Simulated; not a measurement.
# Cl on Pd(111): change of the work function, part 2 of 4

How does Cl on the fcc site change the work function of Pd(111) as the layer fills?

Plane-wave DFT, PBE, built-in PAW.

So far, work function, upper face (eV): step 2 (the clean slab) 5.27.

### Step 3. The covered slab, k-mesh 4×4×1, coverage 0.111 ML

System of this step: Cl/Pd(111). The cell holds 37 atoms: 36 Pd and 1 Cl. Cell: a = 8.252 Å, b = 8.252 Å, c = 26.751 Å, α = 90.0°, β = 90.0°, γ = 60.0°. Vacuum lies along c.

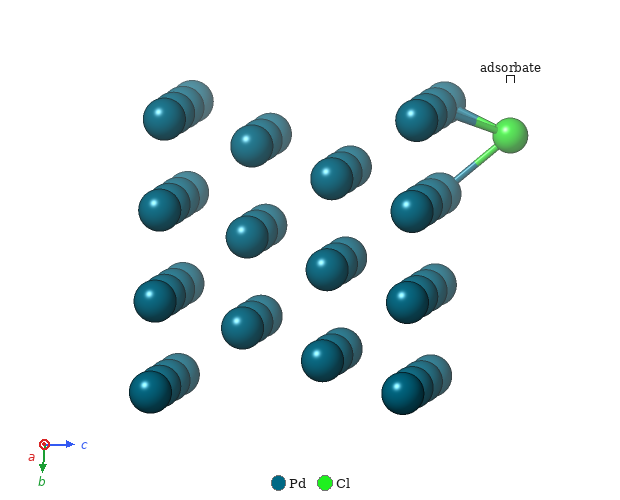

The cell of this step (palladium blue, chlorine green). Bonds to atoms that aren't drawn are left out. Some periodic images of atoms are drawn too.

The clean slab as it ended is repeated in the plane and the adsorbate is set on one face; the cell's size fixes the coverage, and the k-mesh shrinks with it to keep the sampling density about even. Adsorbate and upper layers relax, since the dipole depends on the height.

input.yaml reads:

```yaml
crystal:
  lattice:
    - [8.2519361365, 0.0, 0.0]
    - [4.1259680682, 7.1463863246, 0.0]
    - [0.0, 0.0, 26.7514454461]
  atoms:
    - { symbol: Pd, position: [0.0, 0.0, 0.336430419] }
    - { symbol: Pd, position: [0.1111111111, 0.1111111111, 0.4203844824] }
    - { symbol: Pd, position: [0.2222222222, 0.2222222222, 0.506136568] }
    - { symbol: Pd, position: [0.0, 0.0, 0.59225287] }
    - { symbol: Pd, position: [0.0, 0.3333333333, 0.336430419] }
    - { symbol: Pd, position: [0.1111111111, 0.4444444444, 0.4203844824] }
    - { symbol: Pd, position: [0.2222222222, 0.5555555556, 0.506136568] }
    - { symbol: Pd, position: [0.0, 0.3333333333, 0.59225287] }
    - { symbol: Pd, position: [0.0, 0.6666666667, 0.336430419] }
    - { symbol: Pd, position: [0.1111111111, 0.7777777778, 0.4203844824] }
    - { symbol: Pd, position: [0.2222222222, 0.8888888889, 0.506136568] }
    - { symbol: Pd, position: [0.0, 0.6666666667, 0.59225287] }
    - { symbol: Pd, position: [0.3333333333, 0.0, 0.336430419] }
    - { symbol: Pd, position: [0.4444444444, 0.1111111111, 0.4203844824] }
    - { symbol: Pd, position: [0.5555555556, 0.2222222222, 0.506136568] }
    - { symbol: Pd, position: [0.3333333333, 0.0, 0.59225287] }
    - { symbol: Pd, position: [0.3333333333, 0.3333333333, 0.336430419] }
    - { symbol: Pd, position: [0.4444444444, 0.4444444444, 0.4203844824] }
    - { symbol: Pd, position: [0.5555555556, 0.5555555556, 0.506136568] }
    - { symbol: Pd, position: [0.3333333333, 0.3333333333, 0.59225287] }
    - { symbol: Pd, position: [0.3333333333, 0.6666666667, 0.336430419] }
    - { symbol: Pd, position: [0.4444444444, 0.7777777778, 0.4203844824] }
    - { symbol: Pd, position: [0.5555555556, 0.8888888889, 0.506136568] }
    - { symbol: Pd, position: [0.3333333333, 0.6666666667, 0.59225287] }
    - { symbol: Pd, position: [0.6666666667, 0.0, 0.336430419] }
    - { symbol: Pd, position: [0.7777777778, 0.1111111111, 0.4203844824] }
    - { symbol: Pd, position: [0.8888888889, 0.2222222222, 0.506136568] }
    - { symbol: Pd, position: [0.6666666667, 0.0, 0.59225287] }
    - { symbol: Pd, position: [0.6666666667, 0.3333333333, 0.336430419] }
    - { symbol: Pd, position: [0.7777777778, 0.4444444444, 0.4203844824] }
    - { symbol: Pd, position: [0.8888888889, 0.5555555556, 0.506136568] }
    - { symbol: Pd, position: [0.6666666667, 0.3333333333, 0.59225287] }
    - { symbol: Pd, position: [0.6666666667, 0.6666666667, 0.336430419] }
    - { symbol: Pd, position: [0.7777777778, 0.7777777778, 0.4203844824] }
    - { symbol: Pd, position: [0.8888888889, 0.8888888889, 0.506136568] }
    - { symbol: Pd, position: [0.6666666667, 0.6666666667, 0.59225287] }
    - { symbol: Cl, position: [0.1111111111, 0.1111111111, 0.663569581] }
kpoints:
  mp_grid: { grid: [4, 4, 1] }
hamiltonian:
  xc: pbe
scf:
  occupations: { method: fermi_dirac, width: 0.1 }
  convergence: { dr2_threshold: 1.0e-08 }
efield:
  axis: 3
  dipole_correction: true
  ramp_position: 0.97
  ramp_width: 0.06
relax:
  f_tol: 0.02
  max_steps: 60
  constraints:
    - { sites: [0, 1, 4, 5, 8, 9, 12, 13, 16, 17, 20, 21, 24, 25, 28, 29, 32, 33] }
output:
  write_potential: true
  write_density: true
  volumetric_format: npy
```

On the command line:

```console
> dft run input.yaml --threads 4 --pin off --max-ram 16384MiB --backend cpu --events-out ev --progress --plain --runs-dir out
```

Numbers of over 12 decimals in the logs are rounded to 6 here.

What it wrote:

```text
[...]
Crystal: 37 atoms, lattice volume = 1577.573 Å³
Basis set: ecut = 420 eV, 30839 PW (Γ), exchange–correlation on 120×120×360 points (8 copies of the dense FFT grid, shifted against one another)
Bands: 393, of which v1, the nominal top of the filled ones, is band 328 counted from 1 (327 counted from 0)
Symmetry: 6 space group operations
[...]
k-points: 4 of 16 (time reversal used)
[...]
SCF iter   1: F=—  HF=-252095.139724 eV  |F-HF|=—  |Δ(HF+E_count)|=         —  Δρ=9.37e-3  dr2=9.31e0  ethr=1.77e-3  p=-0.040 e·Å  D=-4.56e-3 V/Å  ΔV_dip=0.12 eV  dr2_dipole=1.05e-2  V_vac-E_F(+/−)=5.04/4.92 eV  ⟨swp⟩=7.5  Hψ=6829  notcnv=0  defer=75
[...]
SCF iter  14: F=-252094.886867 eV  HF=-252094.886867 eV  |F-HF|=5.55e-8  |Δ(HF+E_count)|=   7.57e-9  Δρ=3.29e-7  dr2=3.10e-9  ethr=1.53e-12  p=-0.051 e·Å  D=-5.89e-3 V/Å  ΔV_dip=0.16 eV  dr2_dipole=2.27e-11  V_vac-E_F(+/−)=5.40/5.24 eV  ⟨swp⟩=8.0  Hψ=9115  notcnv=0
SCF 1 converged in 14 iterations: F = -252094.886867 eV  dr2 = 3.10e-9
[...]
relax step   1: F+E_penalty+E_count = -252094.88686713 eV  Δ(F+E_penalty+E_count) = +0.000e0 eV  max|allowed force component| = 5.519e-1 eV/Å  Δτ_max = 0.0000 Å  (14 SCF iters, accepted)
[...]
SCF iter  12: F=-252094.944814 eV  HF=-252094.944814 eV  |F-HF|=1.71e-8  |Δ(HF+E_count)|=   3.26e-8  Δρ=4.56e-7  dr2=8.88e-9  ethr=1.53e-12  p=-0.048 e·Å  D=-5.48e-3 V/Å  ΔV_dip=0.15 eV  dr2_dipole=9.45e-11  V_vac-E_F(+/−)=5.39/5.24 eV  ⟨swp⟩=7.0  Hψ=9580  notcnv=0
SCF 2 converged in 12 iterations: F = -252094.944814 eV  dr2 = 8.88e-9
relax step   2: F+E_penalty+E_count = -252094.94481354 eV  Δ(F+E_penalty+E_count) = -5.795e-2 eV  max|allowed force component| = 2.275e-1 eV/Å  Δτ_max = 0.0637 Å  (12 SCF iters, accepted)
SCF iter   1: F=—  HF=-252094.951426 eV  |F-HF|=—  |Δ(HF+E_count)|=         —  Δρ=6.05e-4  dr2=1.07e-2  ethr=1.41e-5  p=-0.048 e·Å  D=-5.48e-3 V/Å  ΔV_dip=0.15 eV  dr2_dipole=4.41e-4  V_vac-E_F(+/−)=5.39/5.24 eV  ⟨swp⟩=3.2  Hψ=2765  notcnv=0  defer=152
[...]
SCF iter  11: F=-252094.951471 eV  HF=-252094.951471 eV  |F-HF|=9.63e-9  |Δ(HF+E_count)|=   2.15e-8  Δρ=2.75e-7  dr2=2.93e-9  ethr=1.53e-12  p=-0.042 e·Å  D=-4.78e-3 V/Å  ΔV_dip=0.13 eV  dr2_dipole=2.57e-10  V_vac-E_F(+/−)=5.37/5.24 eV  ⟨swp⟩=8.0  Hψ=9198  notcnv=0
SCF 3 converged in 11 iterations: F = -252094.951471 eV  dr2 = 2.93e-9
relax step   3: F+E_penalty+E_count = -252094.95147150 eV  Δ(F+E_penalty+E_count) = -6.658e-3 eV  max|allowed force component| = 1.143e-1 eV/Å  Δτ_max = 0.0166 Å  (11 SCF iters, accepted)
SCF iter   1: F=—  HF=-252094.951963 eV  |F-HF|=—  |Δ(HF+E_count)|=         —  Δρ=3.67e-4  dr2=8.95e-3  ethr=6.52e-6  p=-0.042 e·Å  D=-4.78e-3 V/Å  ΔV_dip=0.13 eV  dr2_dipole=2.61e-3  V_vac-E_F(+/−)=5.37/5.24 eV  ⟨swp⟩=4.0  Hψ=2869  notcnv=0  defer=152
[...]
SCF iter  10: F=-252094.952674 eV  HF=-252094.952674 eV  |F-HF|=3.77e-8  |Δ(HF+E_count)|=   4.29e-8  Δρ=4.95e-7  dr2=7.30e-9  ethr=1.53e-12  p=-0.036 e·Å  D=-4.09e-3 V/Å  ΔV_dip=0.11 eV  dr2_dipole=1.82e-10  V_vac-E_F(+/−)=5.35/5.24 eV  ⟨swp⟩=7.5  Hψ=9679  notcnv=0
SCF 4 converged in 10 iterations: F = -252094.952674 eV  dr2 = 7.30e-9
[...]
relax step   4: F+E_penalty+E_count = -252094.95267371 eV  Δ(F+E_penalty+E_count) = -1.202e-3 eV  max|allowed force component| = 1.482e-2 eV/Å  Δτ_max = 0.0166 Å  (10 SCF iters, accepted)
NSCF: frozen V_eff on 4 k-points
[...]
WARN: The output density's exchange-correlation potential varies sharply where the density is thin. Do not read a vacuum level from v_tot or v_xc, or from such a field of the output density. On a cell that repeats whose density bears no net charge and no dipole along the vacuum's axis use v_es (v_loc + v_h of the components); under efield.dipole_correction with no amplitude use v_es + v_field, which holds any externa [...]
SCF converged after 10 iterations
Free energy (F): -252094.952674 eV
[...]
Internal energy: -252092.489218 eV  (E = F + TS)
E sigma→0 (E₀):  -252093.720946 eV
Entropy (-TS):   -2.463456 eV (-66.580 meV/atom)
Fermi energy:    3.293484 eV
Dipole field:    D = -0.004089 V/Å  (p = -0.035644 e·Å, saw-weighted, corrected)
Work function:   Φ+ = 5.3530 eV   Φ− = 5.2436 eV
[...]
--- Forces (eV/Å), atoms counted from 1 ---
  atom   1  Pd     0.00083988     0.00048490    -0.31159945
  atom   2  Pd     0.00000000     0.00000000     0.33845673
  atom   3  Pd     0.00217467     0.00125555    -0.00356422
  atom   4  Pd     0.00076166     0.00043974     0.00894176
  atom   5  Pd     0.00000000    -0.00096981    -0.31159945
  atom   6  Pd    -0.04725034     0.02099864     0.31197837
  atom   7  Pd     0.00086007    -0.00049656     0.00091575
  atom   8  Pd     0.00000000    -0.00087949     0.00894176
  atom   9  Pd     0.03824776    -0.02208236    -0.31071225
  atom  10  Pd    -0.04181053     0.03042067     0.31197837
  atom  11  Pd     0.00000000    -0.00251110    -0.00356422
  atom  12  Pd    -0.00136600     0.00078866    -0.00136686
  atom  13  Pd    -0.00083988     0.00048490    -0.31159945
  atom  14  Pd    -0.00543981    -0.05141932     0.31197837
  atom  15  Pd    -0.00000000     0.00099312     0.00091575
  atom  16  Pd    -0.00076166     0.00043974     0.00894176
  atom  17  Pd     0.01867447     0.01078171    -0.33384215
  atom  18  Pd     0.00000000     0.00000000     0.26739967
  atom  19  Pd    -0.00086007    -0.00049656     0.00091575
  atom  20  Pd     0.00390028     0.00225183    -0.00023871
  atom  21  Pd     0.00000000    -0.02156342    -0.33384215
  atom  22  Pd     0.04181053     0.03042067     0.31197837
  atom  23  Pd     0.00217168    -0.00125382     0.00070251
  atom  24  Pd     0.00000000    -0.00450365    -0.00023871
  atom  25  Pd    -0.00000000     0.04416471    -0.31071225
  atom  26  Pd     0.00543981    -0.05141932     0.31197837
  atom  27  Pd    -0.00217467     0.00125555    -0.00356422
  atom  28  Pd     0.00000000    -0.00157732    -0.00136686
  atom  29  Pd    -0.01867447     0.01078171    -0.33384215
  atom  30  Pd     0.04725034     0.02099864     0.31197837
  atom  31  Pd    -0.00000000     0.00250764     0.00070251
  atom  32  Pd    -0.00390028     0.00225183    -0.00023871
  atom  33  Pd    -0.03824776    -0.02208236    -0.31071225
  atom  34  Pd     0.00000000     0.00000000     0.38936953
  atom  35  Pd    -0.00217168    -0.00125382     0.00070251
  atom  36  Pd     0.00136600     0.00078866    -0.00136686
  atom  37  Cl    -0.00000000    -0.00000000    -0.01481901
  max |Σ_I F_I| component: 1.37e-5 eV/Å
--- Band table (eV) ---
  k-point 0: bands = [... 324 lower, 2.9830, 3.0293, 3.0293, 3.0444, 3.0529, 3.1023, 3.1023, 3.1333, ... 61 higher]
  k-point 1: bands = [... 324 lower, 3.1511, 3.1752, 3.1762, 3.2117, 3.2396, 3.2840, 3.2879, 3.2953, ... 61 higher]
  k-point 2: bands = [... 324 lower, 3.2501, 3.2650, 3.3233, 3.3238, 3.3461, 3.4346, 3.4442, 3.4512, ... 61 higher]
  k-point 3: bands = [... 324 lower, 3.2637, 3.2810, 3.3093, 3.3155, 3.3258, 3.3372, 3.3598, 3.4566, ... 61 higher]
--- Relaxed structure (4 steps of the walk, 4 accepted, 0 SCFs on fresh bases) ---
  F+E_penalty+E_count = -252094.95267371 eV   max|allowed force component| = 1.482e-2 eV/Å
  atoms:
    - { symbol: Pd, position: [1.1111113280699722e-11, 1.1111113280699718e-11, 0.336430419] }
    - { symbol: Pd, position: [0.111111, 0.111111, 0.420384] }
    - { symbol: Pd, position: [0.222108, 0.222108, 0.506007] }
    - { symbol: Pd, position: [-0.00361105, -0.00361105, 0.593243] }
    - { symbol: Pd, position: [1.1111112030448567e-11, 0.333333, 0.336430419] }
    - { symbol: Pd, position: [0.111111, 0.444444, 0.420384] }
    - { symbol: Pd, position: [0.222008, 0.555663, 0.505718] }
    - { symbol: Pd, position: [-0.00361105, 0.340555, 0.593243] }
    - { symbol: Pd, position: [-2.2222224060897133e-11, 0.666667, 0.336430419] }
    - { symbol: Pd, position: [0.111111, 0.777778, 0.420384] }
    - { symbol: Pd, position: [0.222108, 0.889118, 0.506007] }
    - { symbol: Pd, position: [1.9345914398949393e-5, 0.666657, 0.592423596323] }
    - { symbol: Pd, position: [0.333333, 1.1111113280699718e-11, 0.336430419] }
    - { symbol: Pd, position: [0.444444, 0.111111, 0.420384] }
    - { symbol: Pd, position: [0.555663, 0.222008, 0.505718] }
    - { symbol: Pd, position: [0.340555, -0.00361105, 0.593243] }
    - { symbol: Pd, position: [0.333333, 0.333333, 0.336430419] }
    - { symbol: Pd, position: [0.444444, 0.444444, 0.420384] }
    - { symbol: Pd, position: [0.555663, 0.555663, 0.505718] }
    - { symbol: Pd, position: [0.334436, 0.334436, 0.591522] }
    - { symbol: Pd, position: [0.333333, 0.666667, 0.336430419] }
    - { symbol: Pd, position: [0.444444, 0.777778, 0.420384] }
    - { symbol: Pd, position: [0.554065, 0.889634, 0.506973] }
    - { symbol: Pd, position: [0.334436, 0.664461, 0.591522] }
    - { symbol: Pd, position: [0.666667, -2.2222204306928896e-11, 0.336430419] }
    - { symbol: Pd, position: [0.777778, 0.111111, 0.420384] }
    - { symbol: Pd, position: [0.889118, 0.222108, 0.506007] }
    - { symbol: Pd, position: [0.666657, 1.9345914399011945e-5, 0.592423596323] }
    - { symbol: Pd, position: [0.666667, 0.333333, 0.336430419] }
    - { symbol: Pd, position: [0.777778, 0.444444, 0.420384] }
    - { symbol: Pd, position: [0.889634, 0.554065, 0.506973] }
    - { symbol: Pd, position: [0.664461, 0.334436, 0.591522] }
    - { symbol: Pd, position: [0.666667, 0.666667, 0.336430419] }
    - { symbol: Pd, position: [0.777778, 0.777778, 0.420384] }
    - { symbol: Pd, position: [0.889634, 0.889634, 0.506973] }
    - { symbol: Pd, position: [0.666657, 0.666657, 0.592423596323] }
    - { symbol: Cl, position: [0.111111, 0.111111, 0.661486] }
```

The job ended after 9.8 min (4 threads of Arm Neoverse V1, shared host; peak memory 10 GiB; 29 min of CPU time).

This run has no spin polarisation although its electron count is odd.

Step by step:

| step | energy less that of the first step (eV) | largest force component (eV/Å) |
| --- | --- | --- |
| 1 | 0.0000 | 0.5519 |
| 2 | -0.0579 | 0.2275 |
| 3 | -0.0646 | 0.1143 |
| 4 | -0.0658 | 0.0148 |

The run keeps the 6 symmetry operations that it works with, so distortions that break them were not tested.

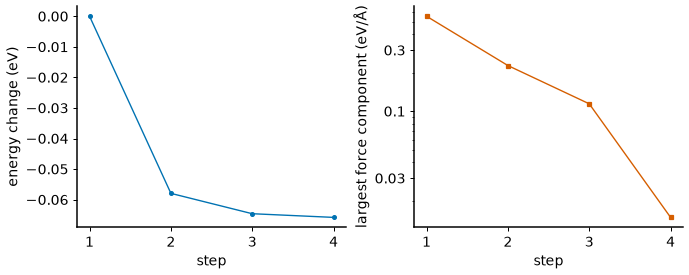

Energy and largest force along the relaxation.

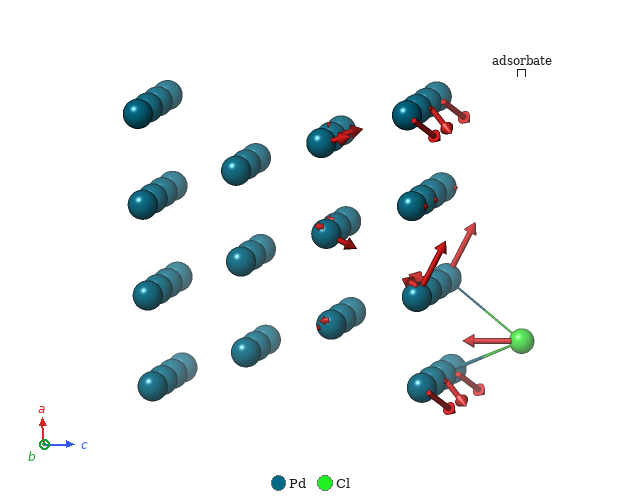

Displacements in the relaxation, exaggerated; the longest in the cell stands for 0.06 Å. Bonds to atoms that aren't drawn are left out. Some periodic images of atoms are drawn too.

The atoms that moved most (Å):

| atom | dx | dy | dz | length |
| --- | --- | --- | --- | --- |
| Pd16 | 0.045 | -0.026 | 0.026 | 0.058 |
| Pd4 | -0.045 | -0.026 | 0.026 | 0.058 |
| Pd8 | 0.000 | 0.052 | 0.026 | 0.058 |
| Cl37 | 0.000 | 0.000 | -0.056 | 0.056 |
| Pd24 | 0.000 | -0.016 | -0.020 | 0.025 |
| Pd20 | 0.014 | 0.008 | -0.020 | 0.025 |
| Pd32 | -0.014 | 0.008 | -0.020 | 0.025 |
| Pd31 | 0.000 | -0.011 | 0.022 | 0.025 |

Final coordinates:

```
Pd Cl
1.0
     8.25194    0.00000    0.00000
     4.12597    7.14639    0.00000
     0.00000    0.00000   26.75145
Pd Cl
36 1
Direct
  0.00000 0.00000 0.33643
  0.11111 0.11111 0.42038
  0.22211 0.22211 0.50601
  0.99639 0.99639 0.59324
  0.00000 0.33333 0.33643
  0.11111 0.44444 0.42038
  0.22201 0.55566 0.50572
  0.99639 0.34056 0.59324
  0.00000 0.66667 0.33643
  0.11111 0.77778 0.42038
  0.22211 0.88912 0.50601
  0.00002 0.66666 0.59242
  0.33333 0.00000 0.33643
  0.44444 0.11111 0.42038
  0.55566 0.22201 0.50572
  0.34056 0.99639 0.59324
  0.33333 0.33333 0.33643
  0.44444 0.44444 0.42038
  0.55566 0.55566 0.50572
  0.33444 0.33444 0.59152
  0.33333 0.66667 0.33643
  0.44444 0.77778 0.42038
  0.55406 0.88963 0.50697
  0.33444 0.66446 0.59152
  0.66667 0.00000 0.33643
  0.77778 0.11111 0.42038
  0.88912 0.22211 0.50601
  0.66666 0.00002 0.59242
  0.66667 0.33333 0.33643
  0.77778 0.44444 0.42038
  0.88963 0.55406 0.50697
  0.66446 0.33444 0.59152
  0.66667 0.66667 0.33643
  0.77778 0.77778 0.42038
  0.88963 0.88963 0.50697
  0.66666 0.66666 0.59242
  0.11111 0.11111 0.66149
```

Numbers from this step:

| Item | Value |
| --- | --- |
| energy at zero smearing | -252093.7209 eV |
| work function, upper face | 5.353 eV |
| work function, lower face | 5.244 eV |
| dipole along the normal | -0.03564 e·Å |
| step between the vacuum levels | 0.1094 eV |

Running mean over 2.246 Å of the planar mean; the ramp of the sawtooth is left out. Table of electron's electrostatic potential energy less the Fermi level by z:

| z (Å) | electron's electrostatic potential energy less the Fermi level (eV) |
| --- | --- |
| 4 | 5.24 |
| 6 | 5.19 |
| 8 | -3.12 |
| 10 | -8.48 |
| 12 | -8.23 |
| 14 | -8.30 |
| 16 | -8.23 |
| 18 | 3.71 |
| 20 | 5.33 |
| 22 | 5.35 |

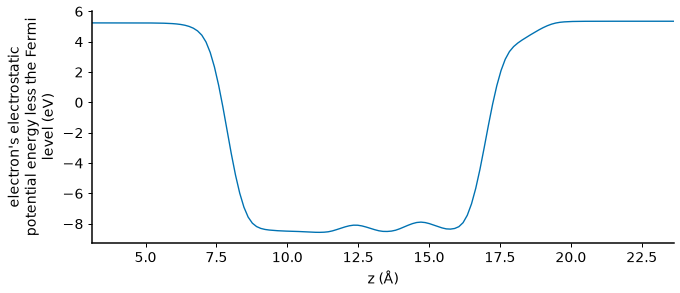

Electron's electrostatic potential energy less the Fermi level against z.

The relaxation took 4 steps and lowered the energy by 0.066 eV; the largest force on the free atoms ends at 0.015 eV/Å.

The covered face has 5.35 eV, +0.08 eV against the clean one; the bare back face has moved by -0.01 eV, a measure of how thin the slab is.

[end of part 2 of 4]

[Logs are printed without paths, hosts, clocks, repeated set-up lines and the standing remarks that a program may print on its own settings, such as how far it seeks lower states.]

[Hosts, paths, dates, database ids (printed as entryN), source tags and the programs' standing remarks are cut or masked in the printed files.]

[Maps of the electrostatic potential energy from the program leave out the sawtooth potential of an applied field or a dipole correction, so their vacuum need not be flat; planar profiles and work functions include it.]
